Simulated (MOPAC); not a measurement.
## AlGeSiH₅S (charge −1): geometry relaxation (part 1 of 5)

- system: AlGeSiH₅S, charge −1, multiplicity 2
- method: PM6, ROHF, COSMO solvent toluene (MOPAC 23.2.5)

The geometry is that of the parent species in another charge or spin state. The geometry: force field.

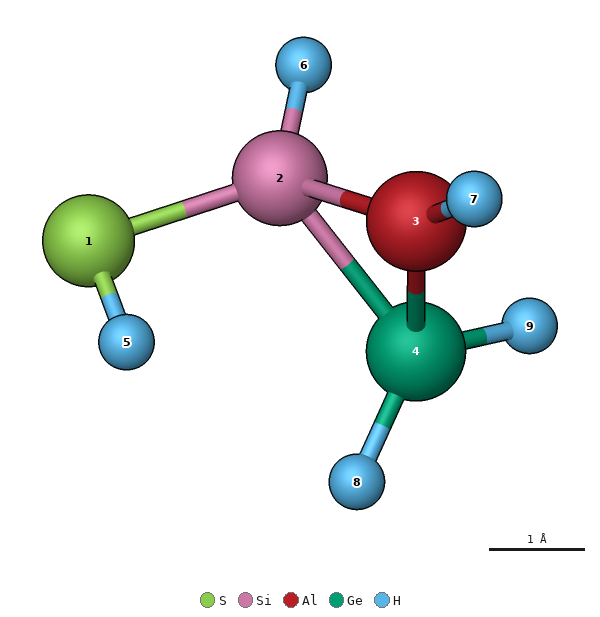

Figure 1. The starting structure (ball-and-stick view, seen at a tilt; atoms are numbered from 1 in the order of the input). Sticks mark near contacts.

**The input (calc.mop)**
```
DOUBLET EPS=2.37 CHARGE=-1 CYCLES=200 GNORM=0.05 RHF PM6 AUX(PRECISION=6) THREADS=1
optimise+frequencies of AlGeH5SSi

S     -1.918700    -0.964300     1.445900
Si    -1.141000     0.060500    -0.286300
Al     0.602000     1.532900     0.224800
Ge     1.020400    -0.696400    -0.806200
H     -0.712300    -1.008400     2.052200
H     -2.030900     0.388200    -1.413000
H      1.230600     2.907700     0.824100
H      1.631900    -1.694200     0.178400
H      1.406600    -0.572200    -2.237100

PM6 FORCE OLDGEO DOUBLET EPS=2.37 THERMO RHF CHARGE=-1 THREADS=1 AUX(PRECISION=6)
vibrations at the optimised geometry
```

Machine: 1 thread of Arm Neoverse N1, 98 GiB of memory available, shared host.

Launch command:
```bash
mopac calc.mop
```

**What the program printed**
```
MOPAC v23.2.5
PM6 CALCULATION RESULTS

 *  PM6        - The PM6 Hamiltonian to be used
 *  DOUBLET    - SPIN STATE DEFINED AS A DOUBLET
 *  RHF        - RESTRICTED HARTREE-FOCK CALCULATION
 *
 *
 *
 *                 CHARGE ON SYSTEM = -1
 *
 *
 *
 *  EPS=2.37   - USE COSMO IMPLICIT SOLVATION MODEL
 *  THREADS=1  - MULTI-THREADING NOT USED
 *  CYCLES=    - DO A MAXIMUM OF 200 STEPS
 *  GNORM      - EXIT WHEN GRADIENT NORM DROPS BELOW 0.050
 *  AUX        - OUTPUT AUXILIARY INFORMATION
DOUBLET EPS=2.37 CHARGE=-1 CYCLES=200 GNORM=0.05 RHF PM6 AUX(PRECISION=6) THREADS=1
 optimise+frequencies of AlGeH5SSi

   ATOM   CHEMICAL          X               Y               Z
  NUMBER   SYMBOL      (ANGSTROMS)     (ANGSTROMS)     (ANGSTROMS)

     1       S         -1.91870000  *  -0.96430000  *   1.44590000  *
     2      Si         -1.14100000  *   0.06050000  *  -0.28630000  *
     3      Al          0.60200000  *   1.53290000  *   0.22480000  *
     4      Ge          1.02040000  *  -0.69640000  *  -0.80620000  *
     5       H         -0.71230000  *  -1.00840000  *   2.05220000  *
     6       H         -2.03090000  *   0.38820000  *  -1.41300000  *
     7       H          1.23060000  *   2.90770000  *   0.82410000  *
     8       H          1.63190000  *  -1.69420000  *   0.17840000  *
     9       H          1.40660000  *  -0.57220000  *  -2.23710000  *

          CARTESIAN COORDINATES

    NO.       ATOM           X           Y           Z

     1         S         -1.9187     -0.9643      1.4459
     2        Si         -1.1410      0.0605     -0.2863
     3        Al          0.6020      1.5329      0.2248
     4        Ge          1.0204     -0.6964     -0.8062
     5         H         -0.7123     -1.0084      2.0522
     6         H         -2.0309      0.3882     -1.4130
     7         H          1.2306      2.9077      0.8241
     8         H          1.6319     -1.6942      0.1784
     9         H          1.4066     -0.5722     -2.2371

           Empirical Formula: H5 S Si Al Ge  =     9 atoms

      MOLECULAR POINT GROUP   :   C1

 DOUBLET STATE CALCULATION

      THERE ARE   11 DOUBLY FILLED LEVELS

      RHF CALCULATION, NO. OF DOUBLY OCCUPIED LEVELS = 11

                       NO. OF SINGLY OCCUPIED LEVELS =    1

          Geometry optimization using EF

          DIAGONAL MATRIX USED AS START HESSIAN
```

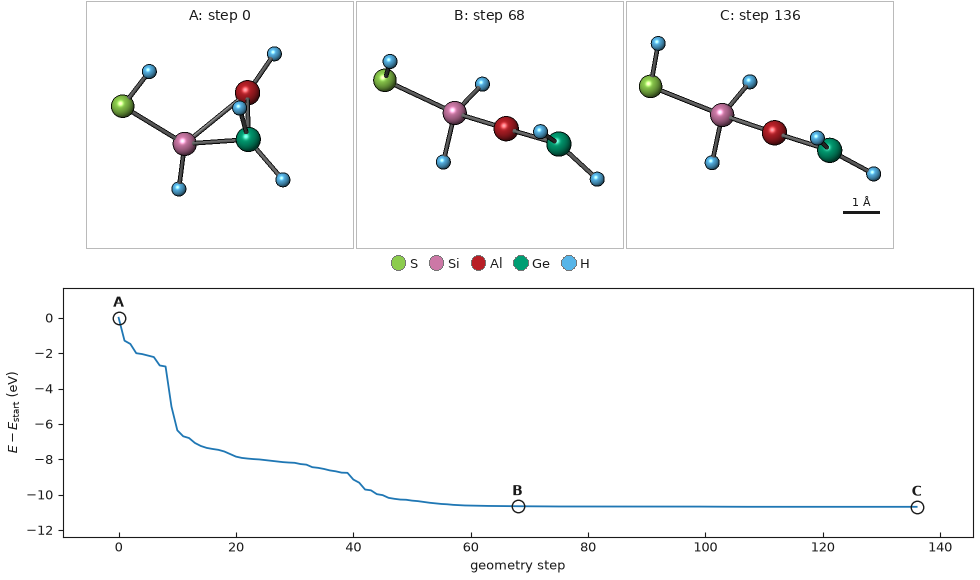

Figure 2. Frames of the relaxation (ball-and-stick view, seen at a tilt) above the curves, on which the letters mark them (steps are counted from 0).

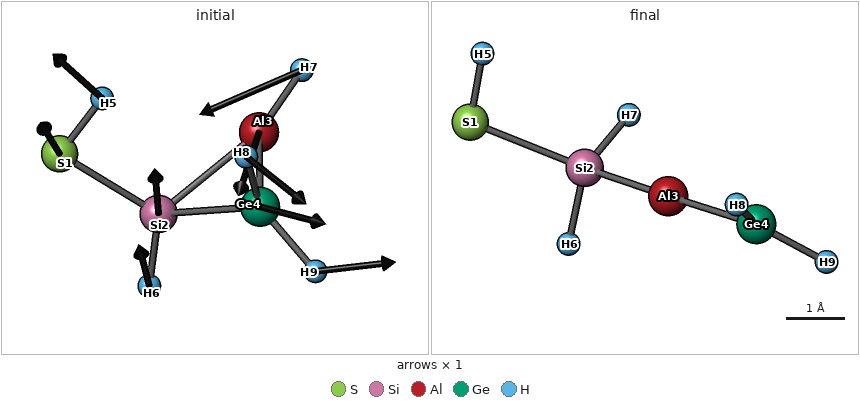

Figure 3. Before (left) and after (right) the relaxation, at one scale (ball-and-stick view, seen at a tilt). The black arrows give the displacements, at true length. Over 136 geometry steps the energy falls by 10.689 eV. Largest force component: 4.5 eV/Å at the start, 0.0036 eV/Å at the end. H7 moves most after the best rigid fit: 1.96 Å. By element the largest moves are H 1.96 Å, Al 1.77 Å, Ge 1.41 Å, S 1.19 Å, Si 1.04 Å. Among the contacts that change: Si2–H7 3.868 → 1.512 Å, Si2–Ge4 2.348 → 4.309 Å, Al3–H7 1.626 → 2.788 Å, Si2–Al3 2.338 → 2.075 Å. New bonds form: Si2–H7 (3.87 → 1.51 Å). Bonds break: Al3–H7 (1.63 → 2.79 Å), Si2–Ge4 (2.35 → 4.31 Å). Among the angles that change: Si2–Al3–Ge4 58.1° → 178.1°, S1–Si2–H6 120.1° → 103.4°, Al3–Si2–H6 118.5° → 102.3°. (Atoms are counted from 1 in the order of the input.)

```
 CYCLE:     1 TIME:   0.109 TIME LEFT:  2.00D  GRAD.:   217.564 HEAT:  98.79384
 CYCLE:     2 TIME:   0.086 TIME LEFT:  2.00D  GRAD.:   117.519 HEAT:  68.93088
 CYCLE:     3 TIME:   0.090 TIME LEFT:  2.00D  GRAD.:   243.424 HEAT:  64.61753
 CYCLE:     4 TIME:   0.086 TIME LEFT:  2.00D  GRAD.:    67.751 HEAT:  52.56995
 CYCLE:     5 TIME:   0.086 TIME LEFT:  2.00D  GRAD.:    48.586 HEAT:  51.45094
 CYCLE:     6 TIME:   0.086 TIME LEFT:  2.00D  GRAD.:    34.244 HEAT:  49.45090
 CYCLE:     7 TIME:   0.086 TIME LEFT:  2.00D  GRAD.:    48.342 HEAT:  47.55391
 CYCLE:     8 TIME:   0.090 TIME LEFT:  2.00D  GRAD.:   105.072 HEAT:  36.59463
 CYCLE:     9 TIME:   0.105 TIME LEFT:  2.00D  GRAD.:   268.752 HEAT:  35.22533
 CYCLE:    10 TIME:   0.098 TIME LEFT:  2.00D  GRAD.:   144.680 HEAT: -16.93685
[... 117 lines of further cycles ...]
 CYCLE:   128 TIME:   0.082 TIME LEFT:  2.00D  GRAD.:     0.145 HEAT: -147.6897
 CYCLE:   129 TIME:   0.086 TIME LEFT:  2.00D  GRAD.:     0.133 HEAT: -147.6911
 CYCLE:   130 TIME:   0.082 TIME LEFT:  2.00D  GRAD.:     0.132 HEAT: -147.6910
 CYCLE:   131 TIME:   0.086 TIME LEFT:  2.00D  GRAD.:     0.133 HEAT: -147.6910
 CYCLE:   132 TIME:   0.082 TIME LEFT:  2.00D  GRAD.:     0.137 HEAT: -147.6912
 CYCLE:   133 TIME:   0.086 TIME LEFT:  2.00D  GRAD.:     0.187 HEAT: -147.6920
 CYCLE:   134 TIME:   0.082 TIME LEFT:  2.00D  GRAD.:     0.131 HEAT: -147.6909
 CYCLE:   135 TIME:   0.086 TIME LEFT:  2.00D  GRAD.:     0.131 HEAT: -147.6909
 CYCLE:   136 TIME:   0.082 TIME LEFT:  2.00D  GRAD.:     0.132 HEAT: -147.6909
 CYCLE:   137 TIME:   0.086 TIME LEFT:  2.00D  GRAD.:     0.132 HEAT: -147.6909

 HEAT OF FORMATION IS ESSENTIALLY STATIONARY

 -------------------------------------------------------------------------------
 DOUBLET EPS=2.37 CHARGE=-1 CYCLES=200 GNORM=0.05 RHF PM6 AUX(PRECISION=6) THREADS=1
 optimise+frequencies of AlGeH5SSi

     GEOMETRY OPTIMISED USING EIGENVECTOR FOLLOWING (EF).
     SCF FIELD WAS ACHIEVED

                              PM6 CALCULATION

          FINAL HEAT OF FORMATION =       -147.69088 KCAL/MOL =    -617.93865 KJ/MOL
          VAN DER WAALS AREA      =        168.72 SQUARE ANGSTROMS

          DIELECTRIC ENERGY       =         -1.28398 EV
          COSMO AREA              =        168.72 SQUARE ANGSTROMS
          COSMO VOLUME            =        168.04 CUBIC ANGSTROMS

          GRADIENT NORM           =          0.13172          =       0.04391 PER ATOM
          IONIZATION POTENTIAL    =          5.350225 EV          STATE:   1 DOUBLET A
          HOMO (SOMO) LUMO (EV)   =       -6.099 ( -2.625)  1.014
          NO. OF FILLED LEVELS    =         11
          AND NO. OF OPEN LEVELS  =          1
          MOLECULAR WEIGHT        =        164.7565         POINT GROUP:  C1

          MOLECULAR DIMENSIONS (Angstroms)

            Atom       Atom       Distance
            H     9    H     5     7.17440
            H     8    H     6     4.94508
            H     7    H     6     2.32096

          SCF CALCULATIONS        =        226

          WALL-CLOCK TIME         =     20.602 SECONDS
          COMPUTATION TIME        =     20.588 SECONDS

   ATOM   CHEMICAL          X               Y               Z
  NUMBER   SYMBOL      (ANGSTROMS)     (ANGSTROMS)     (ANGSTROMS)

     1       S         -2.84904568  *  -0.53255529  *   1.72550967  *
     2      Si         -1.56804679  *   0.63730963  *   0.38618568  *
     3      Al          0.28413653  *   0.09510346  *  -0.37619618  *
     4      Ge          2.28538918  *  -0.53775640  *  -1.14188079  *
     5       H         -2.13009554  *  -0.67610528  *   2.86408084  *
     6       H         -2.40431132  *   0.77761420  *  -0.86684061  *
     7       H         -1.24300915  *   1.98266295  *   0.99502713  *
     8       H          2.81677888  *  -1.81896464  *  -0.60963847  *
     9       H          2.89715274  *   0.36883883  *  -2.14659539  *

                             CARTESIAN COORDINATES

   1    S       -2.849045678    -0.532555290     1.725509671
   2   Si       -1.568046794     0.637309626     0.386185684
   3   Al        0.284136535     0.095103462    -0.376196177
   4   Ge        2.285389180    -0.537756400    -1.141880794
   5    H       -2.130095545    -0.676105282     2.864080840
   6    H       -2.404311318     0.777614202    -0.866840613
   7    H       -1.243009152     1.982662953     0.995027127
   8    H        2.816778882    -1.818964645    -0.609638466
   9    H        2.897152738     0.368838828    -2.146595393

           Empirical Formula: H5 S Si Al Ge  =     9 atoms

      MOLECULAR POINT GROUP   :   C1

                  EIGENVALUES
 -28.84349 -18.04241 -15.60748 -12.90849 -11.74108 -10.73277 -10.38152  -9.17041
  -8.68054  -7.87988  -6.09879  -2.62510   1.01388   1.88179   2.17953   2.57768
   2.97776   3.26468   3.60173   3.75852   3.90264   3.95830   4.28889   4.34646
   4.85483   5.20035   5.37478   5.54427   5.76295   5.98506   6.82228 104.33088
 104.33187 106.19840 106.22990 106.94788

              NET ATOMIC CHARGES AND DIPOLE CONTRIBUTIONS

  ATOM NO.   TYPE          CHARGE      No. of ELECS.   s-Pop       p-Pop       d-Pop
    1          S          -0.710451        6.7105     1.92058     4.70605     0.08382
    2         Si          -0.298667        4.2987     1.30611     2.49055     0.50201
    3         Al           0.564129        2.4359     1.09076     1.31931     0.02580
    4         Ge          -1.455659        5.4557     1.29037     4.16529
    5          H           0.261256        0.7387     0.73874
    6          H           0.068801        0.9312     0.93120
    7          H           0.074148        0.9259     0.92585
    8          H           0.247632        0.7524     0.75237
    9          H           0.248812        0.7512     0.75119
 DIPOLE           X         Y         Z       TOTAL
 POINT-CHG.     0.776     2.292     0.117     2.423
 HYBRID        -0.910    -0.709     0.485     1.251
 SUM           -0.133     1.583     0.603     1.699

          ATOMIC ORBITAL ELECTRON POPULATIONS

     Atom    s        px        py        pz      x^2-y^2     xz        z^2       yz        xy
    1  S   1.92058   1.55626   1.83429   1.31551   0.00661   0.04501   0.02324   0.00349   0.00548
    2 Si   1.30611   0.78893   0.86209   0.83953   0.10265   0.16839   0.06952   0.06735   0.09410
    3 Al   1.09076   0.63593   0.34228   0.34109   0.00725   0.00723   0.00306   0.00182   0.00644
    4 Ge   1.29037   1.30810   1.34175   1.51544
    5  H   0.73874
    6  H   0.93120
    7  H   0.92585
    8  H   0.75237
    9  H   0.75119

                              PM6 CALCULATION RESULTS

 *  PM6        - The PM6 Hamiltonian to be used
 *  DOUBLET    - SPIN STATE DEFINED AS A DOUBLET
 *  RHF        - RESTRICTED HARTREE-FOCK CALCULATION
 *
 *
 *
 *                 CHARGE ON SYSTEM = -1
 *
 *
 *
 *  EPS=2.37   - USE COSMO IMPLICIT SOLVATION MODEL
 *  OLDGEO     - PREVIOUS GEOMETRY TO BE USED
 *  FORCE      - FORCE CALCULATION SPECIFIED
 *  THREADS=1  - MULTI-THREADING NOT USED
 *  AUX        - OUTPUT AUXILIARY INFORMATION
 *  THERMO     - THERMODYNAMIC QUANTITIES TO BE CALCULATED
PM6 FORCE OLDGEO DOUBLET EPS=2.37 THERMO RHF CHARGE=-1 THREADS=1 AUX(PRECISION=6)
 vibrations at the optimised geometry

   ATOM   CHEMICAL          X               Y               Z
  NUMBER   SYMBOL      (ANGSTROMS)     (ANGSTROMS)     (ANGSTROMS)

     1       S         -2.84904568  *  -0.53255529  *   1.72550967  *
     2      Si         -1.56804679  *   0.63730963  *   0.38618568  *
     3      Al          0.28413653  *   0.09510346  *  -0.37619618  *
     4      Ge          2.28538918  *  -0.53775640  *  -1.14188079  *
     5       H         -2.13009554  *  -0.67610528  *   2.86408084  *
     6       H         -2.40431132  *   0.77761420  *  -0.86684061  *
     7       H         -1.24300915  *   1.98266295  *   0.99502713  *
     8       H          2.81677888  *  -1.81896464  *  -0.60963847  *
     9       H          2.89715274  *   0.36883883  *  -2.14659539  *

          CARTESIAN COORDINATES

    NO.       ATOM           X           Y           Z

     1         S         -2.8490     -0.5326      1.7255
     2        Si         -1.5680      0.6373      0.3862
     3        Al          0.2841      0.0951     -0.3762
     4        Ge          2.2854     -0.5378     -1.1419
     5         H         -2.1301     -0.6761      2.8641
     6         H         -2.4043      0.7776     -0.8668
     7         H         -1.2430      1.9827      0.9950
     8         H          2.8168     -1.8190     -0.6096
     9         H          2.8972      0.3688     -2.1466

           Empirical Formula: H5 S Si Al Ge  =     9 atoms

      MOLECULAR POINT GROUP   :   C1

 DOUBLET STATE CALCULATION

      THERE ARE   11 DOUBLY FILLED LEVELS

      RHF CALCULATION, NO. OF DOUBLY OCCUPIED LEVELS = 11

                       NO. OF SINGLY OCCUPIED LEVELS =    1

          HEAT OF FORMATION =    -147.468511 KCALS/MOLE

          CARTESIAN COORDINATE DERIVATIVES

   NUMBER  ATOM         X            Y            Z

     1       S      0.163535     0.238841    -0.271523
     2      Si      0.204167     0.150874    -0.084015
     3      Al     -0.063646    -0.057954     0.033415
     4      Ge      0.015849     0.019858     0.035799
     5       H     -0.303867    -0.201505     0.182797
     6       H     -0.133238    -0.121678     0.014641
     7       H      0.110067    -0.030728     0.033631
     8       H      0.003942     0.007461     0.027850
     9       H      0.003211    -0.005179     0.027414

 DIPOLE           X         Y         Z       TOTAL
 POINT-CHG.   -13.414    -9.990    -1.314    16.777
 HYBRID        -1.212    -0.102     0.343     1.264
 SUM          -14.626   -10.092    -0.971    17.797

          GRADIENT NORM =   0.67411

          TIME FOR SCF CALCULATION =    0.04

          TIME FOR DERIVATIVES     =    0.08

          MOLECULAR WEIGHT =  164.76

          ROTATIONAL CONSTANTS IN CM(-1)

          A =    0.32764694   B =    0.01803293   C =    0.01724703

           PRINCIPAL MOMENTS OF INERTIA IN UNITS OF 10**(-40)*GRAM-CM**2

          A =       85.4357   B =     1552.3133   C =     1623.0478

          ORIENTATION OF MOLECULE IN FORCE CALCULATION

    NO.       ATOM         X         Y         Z

     1          S      -3.1246   -1.8410    0.0182
     2         Si      -0.9329   -1.8410    0.0182
     3         Al       0.3261   -0.1916    0.0182
     4         Ge       1.6259    1.6254   -0.0082
     5          H      -3.4768   -1.2439   -1.1451
     6          H      -0.5811   -2.5156    1.3260
     7          H      -0.3969   -2.6089   -1.1690
     8          H       0.9274    2.9305   -0.1342
     9          H       3.0814    1.3677    0.1361

    FIRST DERIVATIVES WILL BE USED IN THE CALCULATION OF SECOND DERIVATIVES

          ESTIMATED TIME TO COMPLETE CALCULATION =        6.33 SECONDS

    FOR POINT-GROUP C1   THERE ARE   1 UNIQUE SYMMETRY FUNCTIONS.
```
